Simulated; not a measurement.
# From LDA to G0W0: CsH (rocksalt (001) film, 5 layers), part 2 of 2

How far does one-shot GW move the LDA gap of CsH (rocksalt (001) film, 5 layers)?

LDA, then G0W0 on it, plane waves, PAW. Known limits of the many-body steps: finite bands, screening cutoff and k mesh; no spin-orbit coupling in G0W0; screening cutoff under 40 eV in some runs.

So far. Step 3 (The LDA band structure): Over mesh and path the gap is 1.956 eV, direct, at k = (0.500, 0.000, 0.000). The program's warnings for this run: xc potential rough in thin density.

## Step 4: One-shot GW

G0W0 replaces the xc potential by a self-energy built once from the orbitals of the start. Levels are corrected in the window of bands that the input names, at points of the mesh.

This step: G0W0 on LDA, plane waves, PAW; PAW set soft_1.

input.yaml reads:

```yaml
crystal:
  lattice:
    - [4.5085128368, 0.0, 0.0]
    - [0.0, 4.5085128368, 0.0]
    - [0.0, 0.0, 47.4]
  atoms:
    - { symbol: Cs, position: [0.0, 0.0, 0.3723029353] }
    - { symbol: H, position: [0.5, 0.5, 0.3735165359] }
    - { symbol: Cs, position: [0.5, 0.5, 0.4362594546] }
    - { symbol: H, position: [0.0, 0.0, 0.4354435434] }
    - { symbol: Cs, position: [0.0, 0.0, 0.5] }
    - { symbol: H, position: [0.5, 0.5, 0.5] }
    - { symbol: Cs, position: [0.5, 0.5, 0.5637405454] }
    - { symbol: H, position: [0.0, 0.0, 0.5645564566] }
    - { symbol: Cs, position: [0.0, 0.0, 0.6276970647] }
    - { symbol: H, position: [0.5, 0.5, 0.6264834641] }
  periodic: [true, true, false]
kpoints:
  mp_grid: { grid: [4, 4, 1] }
hamiltonian:
  xc: lda
  pseudopotentials: { kind: paw, paw: { folder: soft_1 }, xc_functional: pbe }
scf:
  occupations: { method: fixed }
  convergence: { dr2_threshold: 1.0e-10 }
gw:
  n_empty_bands: 1146
  ecut_chi: 65.0
  qp_bands: [v3, c3]
  qp_kpoints: band_edges
  screening: { model: contour_deformation }
```

The run is started by

```console
> dft run input.yaml --threads 2 --pin off --max-ram 92160MiB --backend cuda --events-out ev --progress --plain --runs-dir out --devices 1 --max-vram 13GiB
```

Numbers of over 12 decimals in the logs are rounded to 6 here.

Output:

```text
GPUs: using 1 of 1 available (devices: 1).
[...]
GPU FFT provider: cuFFT
GPU libraries: cuBLAS 13.8.2, cuFFT 12.4.0, cuSOLVER 12.3.4
Crystal: 10 atoms, lattice volume = 963.485 Å³
Basis set: ecut = 420 eV, 18927 PW (Γ)
Bands: 35, of which v1, the nominal top of the filled ones, is band 25 counted from 1 (24 counted from 0)
Symmetry: 16 space group operations
[...]
k-points: 6 of 16
[...]
GPU buffer pool allocated for 327680 grid points (all kernels)
[...]
SCF iter   1: F=—  HF=-27608.922305 eV  |F-HF|=—  |Δ(HF+E_count)|=         —  Δρ=2.44e-2  dr2=1.10e1  ethr=3.10e-3  ⟨swp⟩=9.3  Hψ=1207  notcnv=0  defer=45
[...]
SCF iter  10: F=-27604.672784 eV  HF=-27604.672784 eV  |F-HF|=8.73e-11  |Δ(HF+E_count)|=  6.88e-10  Δρ=9.56e-8  dr2=7.16e-11  ethr=1.00e-12  ⟨swp⟩=32.0  Hψ=2156  notcnv=0
SCF 1 converged in 10 iterations: F = -27604.672784 eV  dr2 = 7.16e-11
[...]
the band table was solved once the SCF had ended and its energy, with any forces and stress, was formed, with the checks that follow a solve (1218 applications of the Hamiltonian). They found nothing against the state; the energy, forces and stress were not computed again (output.eigenvalues in the input reference)
[...]
G₀W₀ screening: q 1/6
[... further progress lines ...]
SCF converged after 10 iterations
Free energy (F): -27604.672784 eV
[...]
Internal energy: -27604.672784 eV  (E = F + TS)
E sigma→0 (E₀):  -27604.672784 eV
Fermi energy:    -3.314847 eV
[...]
--- Band table (eV; the first three rows and the last of 6) ---
  k-point 0: bands = [... 21 lower, -4.7762, -4.6604, -4.4155, -4.3958, -0.7327 (-0.7340°), -0.7322 (-0.7336°), -0.6273 (-0.6273°), -0.2613 (-0.2613°), ... 6 higher]
  k-point 1: bands = [... 21 lower, -4.2569, -4.2551, -3.9761, -3.9163, -0.6938 (-0.6939°), -0.6289 (-0.6290°), -0.4688 (-0.4688°), -0.1983 (-0.1991°), ... 6 higher]
  k-point 2: bands = [... 21 lower, -3.8733, -3.6052, -3.4792, -3.3148, -1.3586, -1.3290, -0.8779, -0.8335, ... 6 higher]
  k-point 5: bands = [... 21 lower, -4.6176, -4.3301, -4.2163, -4.0597, -0.4300, -0.4300, -0.0104, -0.0104, ... 6 higher]
  ° read free of the cell's end (the report's vacuum.weakly_bound_levels)
--- G₀W₀: contour deformation, 6 samples at zero and on the imaginary axis and 1 off it, 16 q-points, 1146 empty bands' worth ---
  eigenvalues of the whole cell's RPA ε∞ on this k-mesh (on a slab, of 1 + 4πα/V) = 1.2249, 1.7317, 1.7317; static W/v taken at q = 0 is 0.659125
  gw.qp_kpoints: band_edges: 6 of 6 stored k-points solved, in 2 passes; an edge of the gap read off the rows below is read off those points alone
  `?` marks the rows in doubt; gw_qp.tsv's column doubts and the gw_qp event give each row's grounds
    ik  band        ε_KS         Σx   Σc(E_QP)       V_xc       Z   E_QP_lin       E_QP  E_QP is
     0    23     -4.6604   -13.0600     2.3182    -9.5208  0.7191    -5.9690    -5.8812  root
     0    24     -4.4155   -13.0175     2.1965    -9.5831  0.7210    -5.7467    -5.6533  root
     0    25     -4.3958   -12.9528     2.0972    -9.6459  0.7236    -5.6957    -5.6056  root
     0    26     -0.7327    -1.2520    -1.4017    -3.1776  0.8744    -0.2025    -0.2087  root
     0    27     -0.7322    -1.2616    -1.4009    -3.1867  0.8738    -0.2019    -0.2081  root
     0    28     -0.6273    -3.3479    -3.3665    -7.8095  0.8063     0.5080     0.4677  root
     1    23     -4.2551   -13.3825     2.1571    -9.9977  0.7309    -5.5562    -5.4828  root
     1    24     -3.9761   -13.2741     2.0346    -9.9893  0.7320    -5.3049    -5.2262  root
     1    25     -3.9163   -13.1987     1.9183   -10.0608  0.7364    -5.2080    -5.1359  root
     1    26     -0.6938    -2.8274    -2.4745    -6.2057  0.8324     0.2334     0.2101  root
     1    27     -0.6289    -2.7431    -2.2656    -5.8497  0.8350     0.2315     0.2120  root
     1    28     -0.4688    -3.8023    -3.2086    -8.0617  0.8075     0.6194     0.5821  root
     2    23     -3.6052   -14.0430     1.9280   -10.8969  0.7489    -4.8778    -4.8233  root
     2    24     -3.4792   -13.6523     1.9365   -10.4403  0.7371    -4.8312    -4.7546  root
     2    25     -3.3148   -13.8880     1.9149   -10.7146  0.7428    -4.6382    -4.5732  root
     2    26     -1.3586    -3.7002    -3.0628    -7.8047  0.8173    -0.2867    -0.3169  root
     2    27     -1.3290    -3.6914    -3.0331    -7.7496  0.8170    -0.2749    -0.3038  root
     2    28     -0.8779    -3.6236    -3.0311    -7.7144  0.8145     0.2177     0.1818  root
     3    23     -4.0853   -13.5551     1.9989   -10.3356  0.7393    -5.3730    -5.3059  root
     3    24     -3.8853   -13.4157     2.0676   -10.0788  0.7307    -5.2361    -5.1546  root
     3    25     -3.7733   -13.4954     1.9906   -10.2549  0.7357    -5.0962    -5.0230  root
     3    26     -0.4154    -2.9170    -2.6035    -6.4700  0.8296     0.5609     0.5341  root
     3    27     -0.3674    -3.1326    -2.6640    -6.7530  0.8258     0.6162     0.5891  root
     3    28     -0.1200    -2.9208    -2.5983    -6.4685  0.8266     0.8588     0.8294  root
     4    23     -3.9947   -13.6220     2.0258   -10.3669  0.7416    -5.2858    -5.2240  root
     4    24     -3.8717   -13.2238     2.0635    -9.8859  0.7267    -5.2344    -5.1461  root
     4    25     -3.7166   -13.4479     2.0069   -10.1830  0.7343    -5.0486    -4.9745  root
     4    26     -0.5736    -3.9987    -3.2175    -8.3060  0.8091     0.5553     0.5161  root
     4    27     -0.5349    -3.9314    -3.1741    -8.1787  0.8100     0.5761     0.5383  root
     4    28     -0.2575    -3.8725    -3.2770    -8.2673  0.8048     0.9057     0.8603  root
     5    23     -4.3301   -13.3864     2.1596    -9.9877  0.7332    -5.6403    -5.5692  root
     5    24     -4.2163   -12.9408     2.2226    -9.4515  0.7147    -5.5871    -5.4830  root ?
     5    25     -4.0597   -13.2096     2.1455    -9.8074  0.7245    -5.4027    -5.3163  root
     5    26     -0.4300    -3.5820    -3.3666    -8.0703  0.8058     0.7347     0.6917  root
     5    27     -0.4300    -3.5820    -3.3666    -8.0703  0.8058     0.7347     0.6917  root
     5    28     -0.0104    -3.7703    -3.3077    -8.2309  0.8018     1.1960     1.1425  root
```

Run time: 69 s. Hardware: 1 × NVIDIA H100 80GB HBM3 (shared by 6 runs) with 2 threads of AMD EPYC 7R13 (Zen 3), shared host; peak memory 5.6 GiB.

This step gave:

```
bands summed                                    : 1171
plane waves in the screening matrix             : 1103
q-points in the mesh                            : 16
G0W0 gap over the corrected points              : 4.256 eV
k of the valence top                            : 0, -0.5, 0
k of the conduction bottom                      : 0, -0.5, 0
starting gap on the mesh                        : 1.956 eV
Z at the valence top                            : 0.7428
Z at the conduction bottom                      : 0.8173
least direct G0W0 gap over the corrected points : 4.256 eV
```

Over all 6 irreducible mesh points the G0W0 gap is 4.256 eV, direct, at k = (0.000, -0.500, 0.000). The LDA gap of this run on the mesh is 1.956 eV. The two states that bound the G0W0 gap lie that far apart at the start, so the correction of the gap is 4.256 − 1.956 = +2.300 eV. The program marks 1 of the 36 corrected levels as in doubt (energies apart), neither edge state among them.

Labels follow the order of the start: v1 is the top filled band, c1 the lowest empty one; levels that stay degenerate share a row, the window can cut a multiplet, doubted levels are not marked in this list, bands outside the window were not corrected, and the list may be a part of the corrected levels. Levels before and after the correction, in eV, zero at the valence-band top of each column:

```
           conduction bottom  valence top
Kohn-Sham               1.96         0.00
     G0W0               4.26         0.00
```

```
                   level  occupation  energy (eV)
Kohn-Sham  (0 -0.5 0) v3           2       -0.290
Kohn-Sham  (0 -0.5 0) v2           2       -0.164
Kohn-Sham  (0 -0.5 0) v1           2        0.000
Kohn-Sham  (0 -0.5 0) c1           0        1.956
Kohn-Sham  (0 -0.5 0) c2           0        1.986
Kohn-Sham  (0 -0.5 0) c3           0        2.437
     G0W0  (0 -0.5 0) v3           2       -0.250
     G0W0  (0 -0.5 0) v2           2       -0.181
     G0W0  (0 -0.5 0) v1           2        0.000
     G0W0  (0 -0.5 0) c1           0        4.256
     G0W0  (0 -0.5 0) c2           0        4.269
     G0W0  (0 -0.5 0) c3           0        4.755
```

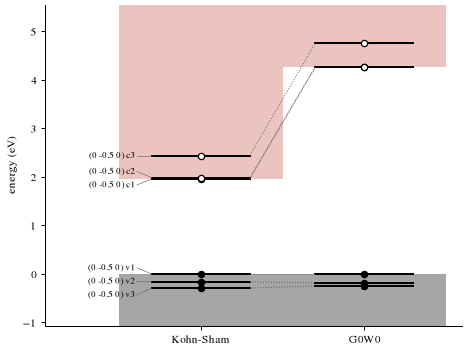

Levels before and after the correction. Shaded: valence and conduction bands. Filled marks are occupied levels, open marks empty ones.

The parts of the quasiparticle energy for the two states that bound the G0W0 gap, in eV on the run's own scale (QP = start + Σx + Σc − Vxc, with Σc at the quasiparticle energy):

```
             edge                       k  band   start       Σx      Σc      Vxc      Z      QP
      valence top  (0.000, -0.500, 0.000)    25  −3.315  −13.888   1.915  −10.715  0.743  −4.573
conduction bottom  (0.000, -0.500, 0.000)    26  −1.359   −3.700  −3.063   −7.805  0.817  −0.317
```

## Step 5: Spin-orbit coupling

This run has two-component orbitals with spin-orbit coupling.

This step: DFT, LDA with spin-orbit coupling, plane waves, PAW; PAW set soft_1.

Changes to input.yaml since step 4:

```diff
@@ -19,13 +19,17 @@
   mp_grid: { grid: [4, 4, 1] }
+  band_path:
+    path: [[0.0, 0.0, 0.0], [0.5, 0.0, 0.0], [0.5, 0.5, 0.0], [0.0, 0.5, 0.0]]
+    npoints: 1
 hamiltonian:
   xc: lda
-  pseudopotentials: { kind: paw, paw: { folder: soft_1 }, xc_functional: pbe }
+  pseudopotentials: { kind: paw_fr, paw: { folder: soft_1 }, xc_functional: pbe }
 scf:
   occupations: { method: fixed }
-  convergence: { dr2_threshold: 1.0e-10 }
-gw:
-  n_empty_bands: 1146
-  ecut_chi: 65.0
-  qp_bands: [v3, c3]
-  qp_kpoints: band_edges
-  screening: { model: contour_deformation }
+  n_extra_bands: 14
+magnetization:
+  noncollinear: true
+  spin_orbit: true
+output:
+  eigenvalues: true
+  forces: true
+  stress: true
```

Output:

```text
[...]
GPUs: using 1 of 1 available (devices: 1).
[...]
non-collinear run that drives no moment, with spin-orbit: no starting moment large enough to seed its density (crystal.atoms[].spin), no starting occupations that ask for one, no magnetisation constraint and no magnetic field, so the semilocal B_xc is pinned to zero
[...]
GPU FFT provider: cuFFT
GPU libraries: cuBLAS 13.8.2, cuFFT 12.4.0, cuSOLVER 12.3.4
Crystal: 10 atoms, lattice volume = 963.485 Å³
Basis set: ecut = 420 eV, 18927 PW (Γ)
Bands: 64, of which v1, the nominal top of the filled ones, is band 50 counted from 1 (49 counted from 0)
Symmetry: 16 space group operations + 16 with time reversal
[...]
k-points: 6 of 16
Projection manifold: j_resolved (fully-relativistic pseudo-atomic orbitals)
[...]
GPU buffer pool allocated for 327680 grid points (all kernels)
[...]
SCF iter   1: F=—  HF=-27629.465611 eV  |F-HF|=—  |Δ(HF+E_count)|=         —  Δρ=2.45e-2  dr2=1.11e1  dr2_m=0.00e0 (ungated)  ethr=3.10e-3  |M|=0.00e0 ∫|m|=0.00e0 μB  |m|>n=0.0e0 m-floor=0.0e0 τ_xc=0.0e0  β_m=0.30  ⟨swp⟩=9.8  Hψ=1068  notcnv=0  defer=58
[...]
spin=Noncollinear: Resta preconditioning applied to the charge; magnetization (m_x, m_y, m_z) channels mix plain (no charge-response kernel on spin).
[...]
site 9: m = (+0.0000, +0.0000, +0.0000) μB, |m| = 0.0000 μB  (R = 1.23 Å)
Free energy (F): -27625.191550 eV
[...]
Internal energy: -27625.191550 eV  (E = F + TS)
E sigma→0 (E₀):  -27625.191550 eV
Fermi energy:    -3.315654 eV
[...]
--- Forces (eV/Å), atoms counted from 1 ---
  atom   1  Cs     0.00000000     0.00000000    -0.00113972
  atom   2  H      0.00000000     0.00000000    -0.00101503
  atom   3  Cs     0.00000000     0.00000000    -0.00142506
  atom   4  H      0.00000000     0.00000000    -0.00077358
  atom   5  Cs     0.00000000     0.00000000     0.00000000
  atom   6  H      0.00000000    -0.00000000     0.00000000
  atom   7  Cs     0.00000000     0.00000000     0.00142506
  atom   8  H      0.00000000     0.00000000     0.00077358
  atom   9  Cs     0.00000000     0.00000000     0.00113972
  atom  10  H      0.00000000     0.00000000     0.00101503
  max |Σ_I F_I| component: 4.34e-19 eV/Å
--- 2D stress c σ (N/m, compression-positive) ---
       -2.236770       0.000000       0.000000
        0.000000      -2.236770       0.000000
        0.000000       0.000000       0.000000
  P = ½ c Tr σ = -2.2368 N/m
--- Band table (eV; the first three rows and the last of 6) ---
  k-point 0: bands = [... 46 lower, -4.4168, -4.4168, -4.3959, -4.3959, -0.7356 (-0.7369°), -0.7356 (-0.7369°), -0.7350 (-0.7363°), -0.7350 (-0.7363°), ... 10 higher]
  k-point 1: bands = [... 46 lower, -3.9775, -3.9775, -3.9164, -3.9164, -0.6971 (-0.6972°), -0.6971 (-0.6972°), -0.6296 (-0.6298°), -0.6296 (-0.6298°), ... 10 higher]
  k-point 2: bands = [... 46 lower, -3.4807, -3.4807, -3.3157, -3.3157, -1.3589, -1.3589, -1.3294, -1.3294, ... 10 higher]
  k-point 5: bands = [... 46 lower, -4.2191, -4.2191, -4.0627, -4.0627, -0.4356, -0.4356, -0.4281, -0.4281, ... 10 higher]
  ° read free of the cell's end (the report's vacuum.weakly_bound_levels)
[key lines of the parts left out:]
SCF converged after 9 iterations
Magnetization: |M| = 0.0000 μB,  M = (+0.0000, +0.0000, +0.0000) μB
```

It took 9.5 s on 1 × NVIDIA H100 80GB HBM3 (shared by 6 runs) with 2 threads; peak memory 1.2 GiB; 12 s of CPU time.

This step gave:

* gap: 1.957 eV
* valence top at: X
* conduction bottom at: X
* least direct gap: 1.957 eV
* cell height: 47.40 Å
* thickness between outer atoms: 12.11 Å
* ionisation potential (top face): 3.315 eV
* electron affinity (top face): 1.359 eV

Over mesh and listed points the gap is 1.957 eV, direct, at k = (0.500, 0.000, 0.000). LDA+SOC against LDA: 1.957 − 1.956 = +0.001 eV, with the same mesh, set of files (read in its fully relativistic form for the spin-orbit run) and cutoff, and both edges at the same k points. The spin-orbit run sees mesh and listed points alone, so its gap is an upper bound: the coupling can move an edge off these points, and the change over the zone, its sign included where it is small, is not known.

## Step 6: The runs together

Each gap is the least one over the points named; times are wall times on shared hosts, not benchmarks. A G0W0 time includes the run's own self-consistent start. Runs with listed points see these and the mesh alone, so an edge that moves elsewhere is missed. Rows marked * are further runs, not shown as steps, whose inputs differ from the G0W0 step on the same start in the columns given; solver thresholds can differ too. Symmetry makes (0.500, 0.000, 0.000) and (0.000, -0.500, 0.000) one point.

```
    level   mesh       files, cutoff  bands summed, screening                         points  gap (eV)             valence top       conduction bottom  least direct gap (eV)   time
      LDA  4×4×1  soft_1 PAW, 420 eV                        -                  mesh and path     1.956   (0.500, 0.000, 0.000)   (0.500, 0.000, 0.000)                  1.956   11 s
  LDA+SOC  4×4×1  soft_1 PAW, 420 eV                        -         mesh and listed points     1.957   (0.500, 0.000, 0.000)   (0.500, 0.000, 0.000)                  1.957  9.5 s
G0W0@LDA*  4×4×1  soft_1 PAW, 420 eV               497, 36 eV  all 6 irreducible mesh points     4.134  (0.000, -0.500, 0.000)  (0.000, -0.500, 0.000)                  4.134   37 s
 G0W0@LDA  4×4×1  soft_1 PAW, 420 eV              1171, 65 eV  all 6 irreducible mesh points     4.256  (0.000, -0.500, 0.000)  (0.000, -0.500, 0.000)                  4.256   69 s
```

## Step 7: Summary of results

```
LDA gap over mesh and path                      : 1.956 eV, direct, at k = (0.500, 0.000, 0.000)
G0W0@LDA gap over all 6 irreducible mesh points : 4.256 eV, direct, at k = (0.000, -0.500, 0.000)
LDA+SOC gap over mesh and listed points         : 1.957 eV
GW settings                                     : 4×4×1 mesh, 1146 empty bands, screening to 65 eV, PAW set soft_1 files
known limits                                    : finite bands, screening cutoff and k mesh; no spin-orbit coupling in G0W0; screening cutoff under 40 eV in some runs
```

What this shows: Over all 6 irreducible mesh points the G0W0 gap is 4.256 eV, direct, at k = (0.000, -0.500, 0.000). The LDA gap of this run on the mesh is 1.956 eV. The two states that bound the G0W0 gap lie that far apart at the start, so the correction of the gap is 4.256 − 1.956 = +2.300 eV. The valence state moves by −4.573 − (−3.315) = −1.258 eV and the conduction state by −0.317 − (−1.359) = +1.042 eV, on the run's own scale; with 497 bands the edge states move by −1.058 and +1.120 eV, so the split between the edges depends on the bands and cutoff. Both edges that LDA shows over mesh and path lie at k points where levels were corrected. Levels at other points were not corrected, so a lower G0W0 gap elsewhere in the zone is not ruled out. From 497 bands and 36 eV to 1171 bands and 65 eV the gap moves by 4.256 − 4.134 = +0.122 eV; bands and screening cutoff rise together, so their parts are not told apart. Two runs can't test a law of convergence, so the limit is not known. LDA+SOC against LDA: 1.957 − 1.956 = +0.001 eV, with the same mesh, set of files (read in its fully relativistic form for the spin-orbit run) and cutoff, and both edges at the same k points. The spin-orbit run sees mesh and listed points alone, so its gap is an upper bound: the coupling can move an edge off these points, and the change over the zone, its sign included where it is small, is not known. What spin-orbit coupling does to the G0W0 levels was not computed, so no sum with the G0W0 gap is formed. For the G0W0 step: the program marks 1 of the 36 corrected levels as in doubt (energies apart), neither edge state among them. The G0W0 runs are scalar-relativistic. No pair of G0W0 runs that differ in the mesh alone is shown (4×4×1 is a supercell whose nearest images lie 18 Å apart), so the error from the mesh is not known here. G0W0 is shown with one set of atomic data (soft_1 PAW), so the error from the files is not known here. A screening cutoff under 40 eV is crude: G0W0@LDA with 497 bands at 36 eV.

[Paths, hosts, dates, memory and timing lines, banners, echoed tables and standing remarks are left out of the program output.]

[Logs are printed without paths, hosts, clocks, repeated set-up lines and the standing remarks that a program may print on its own settings, such as how far it seeks lower states.]

[Runs of the session that timed out or met a known fault of the program may be left out.]

[Cells called generated may have been cut or substituted from an entry of the Crystallography Open Database or the Materials Project.]

[Hosts, paths, dates, database ids (printed as entryN), source tags and the programs' standing remarks are cut or masked in the printed files.]
